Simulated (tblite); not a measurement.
**Run report: C7H8ClFSi, frequency calculation**

C7H8ClFSi, SMILES CC#C[Si@@H]1CC=C(Cl)[C@H]1F, computed with GFN2-xTB harmonic vibrations, gas phase (tblite 0.8.0).

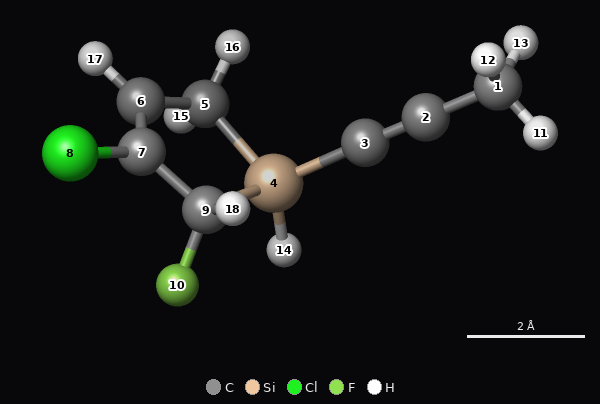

Fig. 1: The structure as given in the input (ball-and-stick view, seen at a tilt; atoms are numbered from 1 in the order of the input). Bond lengths as drawn: C–C 1.21 to 1.50 Å, C–Cl 1.73 Å, C–F 1.39 Å, C–H 1.08 to 1.09 Å, C–Si 1.84 to 1.93 Å and H–Si 1.46 Å.

Input
```
{"job": {"kind": "ir", "xc": "GFN2-xTB", "basis": "xTB"}, "charge": 0, "multiplicity": 1}
C      3.791078    -0.633675     0.273809
C      2.471345    -0.402338    -0.260946
C      1.365068    -0.205717    -0.701314
Si    -0.315303     0.075096    -1.397819
C     -1.138306     1.645620    -0.683037
C     -2.221678     1.126881     0.210820
C     -2.421713    -0.181239     0.283640
Cl    -3.642171    -0.881479     1.293725
C     -1.572505    -1.107439    -0.529312
F     -2.349459    -1.776668    -1.472412
H      4.316104    -1.365693    -0.338915
H      3.719317    -1.010514     1.293556
H      4.358415     0.296371     0.277793
H     -0.391916    -0.068493    -2.850108
H     -1.573337     2.294753    -1.444998
H     -0.452370     2.268976    -0.107508
H     -2.811223     1.828018     0.782061
H     -1.140103    -1.896143     0.094548
```

The first line tells a small driver script what to run in tblite; the rest is the geometry in Å.

Run as:
```bash
OMP_NUM_THREADS=1 python <driver script> task.json out
```

Output
```
mode    cm-1     km/mol
  1     -29.8      0.02
  2      21.9      0.12
  3      54.5      1.00
  4      85.8      0.33
  5     178.3      5.78
  6     186.6      5.32
  7     195.8      5.74
  8     225.0      4.61
  9     266.9      7.94
 10     302.9      8.93
 11     319.3      0.42
 12     324.8      2.40
 13     345.0     18.52
 14     480.1     20.65
 15     548.2      9.98
 16     569.5     35.22
 17     581.5     75.68
 18     639.1    178.68
 19     707.9     33.85
 20     720.4     42.01
 21     747.9    167.41
 22     809.2     34.62
 23     843.3      9.21
 24     993.0     47.87
 25    1010.7      7.53
 26    1012.1      8.66
 27    1019.2     56.36
 28    1046.7     11.41
 29    1089.5      4.93
 30    1114.7      2.81
 31    1152.5     42.05
 32    1223.7      3.49
 33    1259.6      5.40
 34    1271.7      9.49
 35    1379.4      4.93
 36    1440.9      8.28
 37    1441.8      8.96
 38    1453.6      5.62
 39    1689.3      2.15
 40    2283.6    290.26
 41    2313.8    314.87
 42    2925.0     22.84
 43    2960.5     24.26
 44    2985.3     20.25
 45    3009.8     13.05
 46    3009.9     11.79
 47    3015.4     16.10
 48    3084.6     31.95
```

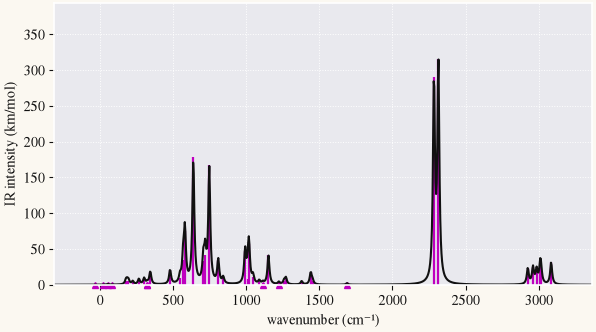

Fig. 2: Harmonic infrared spectrum, unscaled: sticks (degenerate modes added up, dark ones marked on the axis) with a Lorentzian envelope of 16 cm⁻¹ full width, scaled to the tallest stick; imaginary modes are drawn at negative wavenumbers. 48 modes from 30i to 3085 cm⁻¹, 1 imaginary beyond 8i (30i cm⁻¹): not a clean minimum; so soft a mode can be a shallow saddle, an incomplete relaxation or noise of the force constants. The strongest line is at 2314 cm⁻¹ (315 km/mol).

Key numbers

```tsv
quantity	value
outcome	converged
total energy	−816.0557 eV
zero-point energy	77.6830 kcal/mol
hardware	1 CPU thread, shared host
wall time	2.9 s
peak memory	0.18 GiB
```

Hardware used: one thread of AMD EPYC. The machine was shared with other jobs.
